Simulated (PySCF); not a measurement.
## Electronic structure of C₃H₈BFSi in real space

```yaml
atoms:
  - { symbol: B, position_ang: [2.4499, 0.2503, 0.5948] }
  - { symbol: Si, position_ang: [0.6249, 0.7692, 0.1795] }
  - { symbol: C, position_ang: [-0.3029, -0.0811, -1.2860] }
  - { symbol: C, position_ang: [-1.4876, -0.3871, -0.3732] }
  - { symbol: F, position_ang: [-1.9975, -1.6599, -0.5548] }
  - { symbol: C, position_ang: [-0.8397, -0.1912, 0.9949] }
  - { symbol: H, position_ang: [3.2563, 1.0579, 0.8447] }
  - { symbol: H, position_ang: [2.7916, -0.8673, 0.6100] }
  - { symbol: H, position_ang: [0.2395, 2.1979, 0.1558] }
  - { symbol: H, position_ang: [0.1678, -1.0104, -1.6002] }
  - { symbol: H, position_ang: [-0.5597, 0.4841, -2.1772] }
  - { symbol: H, position_ang: [-2.3273, 0.2945, -0.5366] }
  - { symbol: H, position_ang: [-0.5375, -1.1543, 1.4010] }
  - { symbol: H, position_ang: [-1.4786, 0.2970, 1.7250] }
```

Geometry: GFN2-xTB.

These are results of PBE0/pcSseg-1, SCF density, gas phase, non-relativistic in PySCF 2.14.0, not measurements.

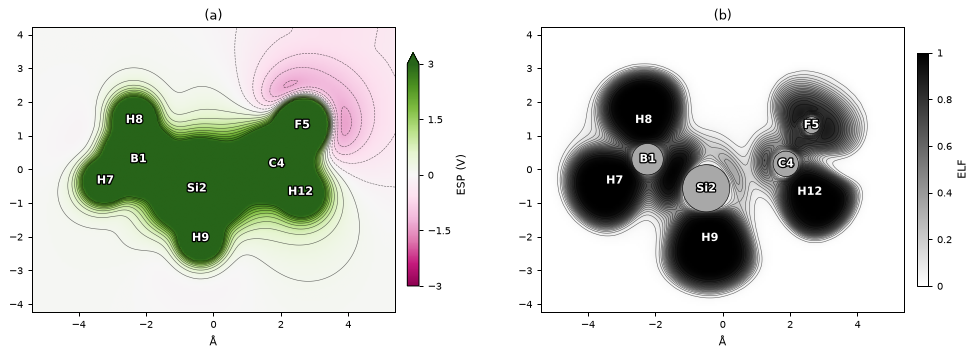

Figure 1. (a) electrostatic potential; (b) electron localisation function on the plane of atoms Si2, B1 and H8. Grey discs cover the atomic cores in the ELF map.

What does the map show?

The plane passes through B, Si, C, F and H nuclei.
C–F (1.38 Å): the ELF peaks at about 0.85 between the atoms (a polar covalent bond).
Si–B (1.94 Å): the ELF peaks at about 1 between the atoms, as expected for a shared electron pair.
C–H (1.09 Å): the ELF climbs to about 1 towards the hydrogen, as it does in any bond to H (a covalent bond by its length).
B–H (1.17 Å): the ELF climbs to about 1 towards the hydrogen: an ordinary covalent bond to hydrogen.
Si–H (1.48 Å): the ELF climbs to about 1 towards the hydrogen.
The ELF also peaks beside F5, away from the bonds: lone-pair regions.
In this plane, outside the dense part of the molecule, the potential is most negative (−1.4 V) near F5.

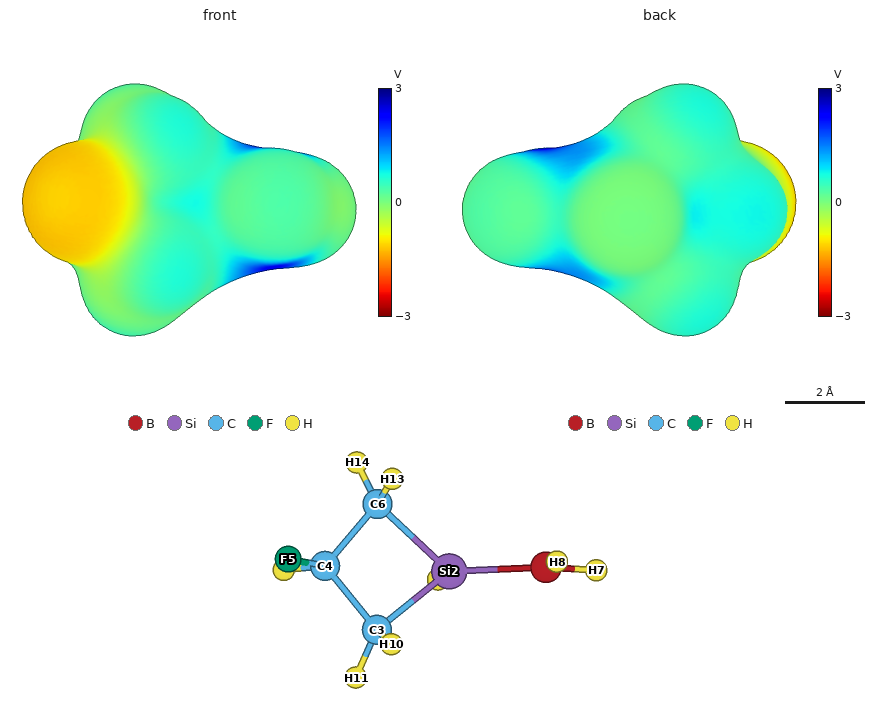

Figure 2. The molecular electrostatic potential painted on the density surface at 0.002 e/bohr³, seen from the front and from behind; the colour scale runs from red (negative) to blue (positive). The bare structure is drawn below in the same view.

Describe the electrostatic potential map.

The most negative region (about −1.2 V) lies over F5, the most positive (about +2.2 V) over B1.

What dipole moment does the calculation give?

Its dipole moment is 1.85 D.

The PBE0/pcSseg-1 NMR shielding run behind this (14 atoms in its input) needed 40 s (wall time) on one thread of Arm Neoverse N1, with a peak memory of 0.7 GiB. The host was shared, so the time is rough.
